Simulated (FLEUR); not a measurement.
# 1 ML Ni on Au(001), 3 substrate layers: from one collinear state to anisotropy, part 2 of 2

One state of 1 ML Ni on Au(001), 3 substrate layers is converged without symmetry. Force theorems then give its anisotropy.

FLEUR MaX-R8.1; PBE; all-electron FLAPW film, Dirac cores, scalar-relativistic bands.

So far. Step 2 (Self-consistent state): After 62 cycles the largest moment stands at 0.591 μB.

### Step 5. Spin–orbit coupling, moments along z

Level of this step: PBE; all-electron FLAPW film, Dirac cores, scalar-relativistic bands with spin-orbit coupling (FLEUR).

Spin–orbit coupling ties the spins to the lattice and lets orbital moments form.

A new self-consistent run of the start ferro +, with the moments along z. The k list default-1 (kpts.xml, not shown) is a Γ-centred 30×30×1 mesh.

File inp.xml:

```
<?xml version="1.0" encoding="UTF-8" standalone="no"?>
<fleurInput fleurInputVersion="0.39">
   <comment>
      NiAu3
   </comment>
   <calculationSetup>
      <cutoffs Kmax="3.6" Gmax="10.8" GmaxXC="10.8" numbands="149"/>
      <scfLoop itmax="140" minDistance="0.00002" maxIterBroyd="15" imix="Anderson" alpha="0.03" precondParam="0.0" spinf="2.0" sdNocoIR="T"/>
      <coreElectrons ctail="T" frcor="F" kcrel="0" coretail_lmax="0"/>
      <xcFunctional name="pbe" relativisticCorrections="F"/>
      <magnetism jspins="2"/>
      <soc l_soc="T" theta="0.0" phi="0.0" spav="F"/>
      <expertModes spex="0" secvar="F"/>
      <geometryOptimization l_f="F" forcealpha="1.0" forcemix="BFGS" epsdisp="0.00001" epsforce="0.00001"/>
      <ldaU l_linMix="F" mixParam="0.05" spinf="1.0"/>
   </calculationSetup>
   <cell>
      <bzIntegration valenceElectrons="69.0" mode="hist" fermiSmearingEnergy="0.00183747">
         <kPointListSelection listName="default-1"/>
         <xi:include xmlns:xi="http://www.w3.org/2001/XInclude" href="kpts.xml"> </xi:include>
      </bzIntegration>
      <xi:include xmlns:xi="http://www.w3.org/2001/XInclude" href="sym.xml"> </xi:include>
      <filmLattice scale="1.0" dVac="16.62" dTilda="19.12">
         <bravaisMatrixFilm>
            <row-1>    5.4384900571394548     0.0000000000000000</row-1>
            <row-2>    0.0000000000000000     5.4384900571394548</row-2>
         </bravaisMatrixFilm>
         <vacuumEnergyParameters vacuum="1" spinUp="-.25" spinDown="-.25"/>
         <vacuumEnergyParameters vacuum="2" spinUp="-.25" spinDown="-.25"/>
      </filmLattice>
   </cell>
   <atomSpecies>
      <species name="Gold (Au)" element="Au" atomicNumber="79">
         <mtSphere radius="2.41" gridPoints="797" logIncrement="0.017"/>
         <atomicCutoffs lmax="10" lnonsphr="8"/>
         <electronConfig flipSpins="F">
            <coreConfig>(1s1/2) (2s1/2) (2p1/2) (2p3/2) (3s1/2) (3p1/2) (3p3/2) (4s1/2) (3d3/2) (3d5/2) (4p1/2) (4p3/2) (5s1/2) (4d3/2) (4d5/2) (4f5/2) (4f7/2)</coreConfig>
            <valenceConfig>(5p1/2) (5p3/2) (6s1/2) (5d3/2) (5d5/2)</valenceConfig>
            <stateOccupation state="(6s1/2)" spinUp="0.500000" spinDown="0.500000"/>
         </electronConfig>
         <energyParameters s="6" p="6" d="5" f="5"/>
         <lo type="SCLO" l="1" n="5" eDeriv="0"/>
      </species>
      <species name="Nickel (Ni1.001" element="Ni" atomicNumber="28">
         <mtSphere radius="2.41" gridPoints="797" logIncrement="0.015"/>
         <atomicCutoffs lmax="10" lnonsphr="8"/>
         <electronConfig flipSpins="F">
            <coreConfig>(1s1/2) (2s1/2) (2p1/2) (2p3/2)</coreConfig>
            <valenceConfig>(3s1/2) (3p1/2) (3p3/2) (4s1/2) (3d3/2) (3d5/2)</valenceConfig>
            <stateOccupation state="(3d3/2)" spinUp="1.6" spinDown="1.6"/>
            <stateOccupation state="(3d5/2)" spinUp="2.9005" spinDown="1.8995"/>
         </electronConfig>
         <energyParameters s="4" p="4" d="3" f="4"/>
         <lo type="SCLO" l="0" n="3" eDeriv="0"/>
         <lo type="SCLO" l="1" n="3" eDeriv="0"/>
      </species>
   </atomSpecies>
   <atomGroups>
      <atomGroup species="Gold (Au)">
         <filmPos label="                   1">.0000000000 .0000000000 -5.4990986060</filmPos>
         <force calculate="T" relaxXYZ="TTT"/>
      </atomGroup>
      <atomGroup species="Gold (Au)">
         <filmPos label="                   2">1.000/2.000 1.000/2.000 -1.6534811921</filmPos>
         <force calculate="T" relaxXYZ="TTT"/>
      </atomGroup>
      <atomGroup species="Gold (Au)">
         <filmPos label="                   3">.0000000000 .0000000000 2.1920984983</filmPos>
         <force calculate="T" relaxXYZ="TTT"/>
      </atomGroup>
      <atomGroup species="Nickel (Ni1.001">
         <filmPos label="                   4">1.000/2.000 1.000/2.000 5.4990986060</filmPos>
         <force calculate="T" relaxXYZ="TTT"/>
      </atomGroup>
   </atomGroups>
   <output dos="F" band="F" slice="F">
      <bandDOS minEnergy="-.5*Htr" maxEnergy="0.5*Htr" sigma="0.015" storeEVData="T"/>
      <plotting iplot="0" polar="F">
         <plot TwoD="T" vec1="  1.0  0.0  0.0" vec2="  0.0  1.0  0.0" vec3="  0.0  0.0  1.0" zero="  0.0  0.0 -0.5" file="plot"/>
      </plotting>
      <moessbauerParams electricFieldGradient="F" isomerShift="F" coreHyperfine="F" valenceHyperfine="F"/>
   </output>
</fleurInput>
```

File crystal.txt:

```
NiAu3
&input film=T cartesian=F /
2.87792500000  0.00000000000  0.00000000000
0.00000000000  2.87792500000  0.00000000000
0.00000000000  0.00000000000  1.00000000000
1.8897261246
1.0 1.0 1.0

4
79 0.00000000000  0.00000000000  -5.49909860601
79 0.50000000000  0.50000000000  -1.65348119205
79 0.00000000000  0.00000000000  2.19209849833
28 0.50000000000  0.50000000000  5.49909860601 : 1.001

&soc 0.0000000 0.0000000 /
&kpt div1=30 div2=30 div3=1 gamma=T /
```

Started as:

```console
> OMP_NUM_THREADS=1 inpgen -f crystal.txt > inpgen.log  # inp.xml is then edited as shown
> OMP_NUM_THREADS=1 mpirun -n 4 fleur_MPI > fleur.log
```

The log of the run:

```text
[banner, memory and clock lines left out]
Welcome to FLEUR        (www.flapw.de)
      MaX-Release 8.1          (www.max-centre.eu)

 ========== k-point set info ==========
 Selected k-point list: default-1
 k-point list type: mesh
 0 x 0 x 0
 Number of k points: 228

 [... set-up left out ...]
 Iteration:     1   Distance:      32.65367719 me/bohr^3
 Iteration:     2   Distance:      23.38162010 me/bohr^3
 Iteration:     3   Distance:      16.03688895 me/bohr^3
 Iteration:     4   Distance:      18.00130136 me/bohr^3
 Iteration:     5   Distance:      10.04085525 me/bohr^3
 Iteration:     6   Distance:       8.51297478 me/bohr^3
 Iteration:     7   Distance:       8.07031869 me/bohr^3
 Iteration:     8   Distance:       7.00045700 me/bohr^3
 Iteration:     9   Distance:       5.71578555 me/bohr^3
 Iteration:    10   Distance:       9.02659528 me/bohr^3
[... 47 iterations left out ...]
 Iteration:    58   Distance:       0.00006163 me/bohr^3
 Iteration:    59   Distance:       0.00009525 me/bohr^3
 Iteration:    60   Distance:       0.00008965 me/bohr^3
 Iteration:    61   Distance:       0.00005265 me/bohr^3
 Iteration:    62   Distance:       0.00004410 me/bohr^3
 Iteration:    63   Distance:       0.00005010 me/bohr^3
 Iteration:    64   Distance:       0.00004310 me/bohr^3
 Iteration:    65   Distance:       0.00002659 me/bohr^3
 Iteration:    66   Distance:       0.00002306 me/bohr^3
 Iteration:    67   Distance:       0.00001195 me/bohr^3

 ********************************************************************
 Run finished successfully
 Stop message:
   all done
 ********************************************************************

--- out.xml (last complete iteration) ---
<iteration numberForCurrentRun="   67" overallNumber="   67">
         [... left out ...]
         <bandgap value="0.0001987401" units="eV"/>
         <sumValenceSingleParticleEnergies value="-76.3247156382" units="Htr"/>
         <FermiEnergy value="-0.1692699184" units="Htr"/>
         [... left out ...]
         <magneticMomentsInMTSpheres units="muBohr">
            <globalMagMoment atomType="1" vec="0.00000   0.00000  -0.00136"/>
            <globalMagMoment atomType="2" vec="0.00000   0.00000  -0.00449"/>
            <globalMagMoment atomType="3" vec="0.00000   0.00000   0.01196"/>
            <globalMagMoment atomType="4" vec="0.00000   0.00000   0.61038"/>
         </magneticMomentsInMTSpheres>
         <orbitalMomentsInMTSpheres units="muBohr">
            <globalMagMoment atomType="1" vec="0.00000   0.00000  -0.00011"/>
            <globalMagMoment atomType="2" vec="0.00000   0.00000  -0.00034"/>
            <globalMagMoment atomType="3" vec="0.00000   0.00000   0.01183"/>
            <globalMagMoment atomType="4" vec="0.00000   0.00000   0.10503"/>
         </orbitalMomentsInMTSpheres>
         [... left out ...]
         <totalEnergy value="   -58664.6633252490" units="Htr">
            <sumOfEigenvalues value="   -36147.4866596765">
               <coreElectrons value="-36071.1619440383"/>
               <valenceElectrons value="-76.3247156382"/>
            </sumOfEigenvalues>
         [... left out ...]
            <freeEnergy value="-58664.6648270827"/>
            <extrapolationTo0K value="-58664.6640761658"/>
         </totalEnergy>
         <densityConvergence units="me/bohr^3">
            <chargeDensity spin="1" distance="0.0000052058"/>
            <chargeDensity spin="2" distance="0.0000079986"/>
            <overallChargeDensity distance="0.0000119481"/>
            <spinDensity distance="0.0000062767"/>
         </densityConvergence>
      </iteration>
```

Elapsed: 42 min, on 4 MPI ranks of Intel Xeon 6975P-C (Granite Rapids), shared host; peak memory 1.5 GiB.

Spin moment in the muffin-tin sphere by atom:

```tsv
atom	spin moment in the muffin-tin sphere (μB)
Au1	-0.001
Au2	-0.004
Au3	0.012
Ni4	0.610
```

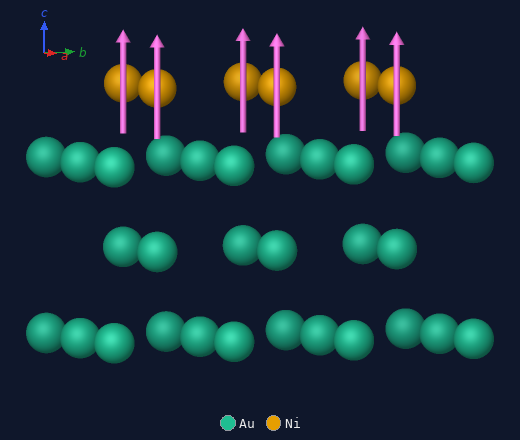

Spin moment in the muffin-tin sphere as arrows, the longest 0.610 μB. Up and down stand for the sign. Arrows give size and sign along the axis of quantisation, drawn up and down the page. 2×3×1 cells are drawn. Some periodic images of atoms are drawn too.

Read from the output:

```yaml
free_energy: -1596346.8536 eV
program_s_band_gap_on_this_mesh_in_a_metal_only_a_level_spacing: 1.99e-4 eV
magnetization: 0.5798 μB
final_state: ferromagnetic
orbital_moment_along_the_spin: 0.1050 μB
```

Orbital moment in the sphere, along the spin axis by atom:

```tsv
atom	orbital moment in the sphere, along the spin axis (μB)
Au1	0.000
Au2	0.000
Au3	0.012
Ni4	0.105
```

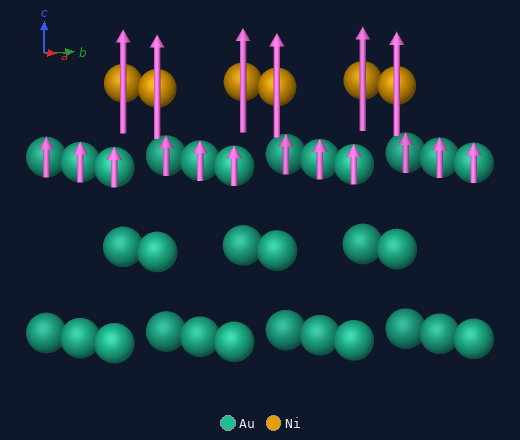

Orbital moment in the sphere, along the spin axis as arrows, the longest 0.105 μB. Up and down stand for the sign. Arrows give size and sign along the axis of quantisation, drawn up and down the page. Each arrow also spans its atom, so small moments look longer than they are. 2×3×1 cells are drawn. Some periodic images of atoms are drawn too.

### Step 6. Summary of results

```
reference state                                                             : ferromagnetic
largest sphere moment                                                       : 0.591 μB
easy direction of those tried                                               : not resolved
energy along x less z, force theorem                                        : -0.490 meV a primitive cell
orbital moment on the atom of largest spin, along its spin (spin–orbit run) : 0.105 μB
```

**Reading.** The lowest directions differ by less than these runs resolve; shape anisotropy is not included. The difference for the second direction goes from -1.0 meV (mesh 17×17×1, 149 states, 11 min of CPU time) to -0.49 meV (mesh 27×27×1, 149 states, 27 min), so it is not converged. The orbital moment is parallel to the spin, as Hund's third rule has it for a shell over half filled. The state was typed, and no other order was converged beside it, so it need not be the ground state. A substrate of 3 unrelaxed layers is a model; thickness and relaxation can move these numbers.

[Logs and program files are shortened in this print: banners, set-up blocks, solver, clock and traceback lines can be left out without a mark of their own.]

[Logs are printed without paths, hosts, clocks, repeated set-up lines and the standing remarks that a program may print on its own settings, such as how far it seeks lower states.]

[Hosts, paths, dates, database ids (printed as entryN), source tags and the programs' standing remarks are cut or masked in the printed files.]

[Where a cell is said to come from a database of computed structures, the database is the Materials Project.]
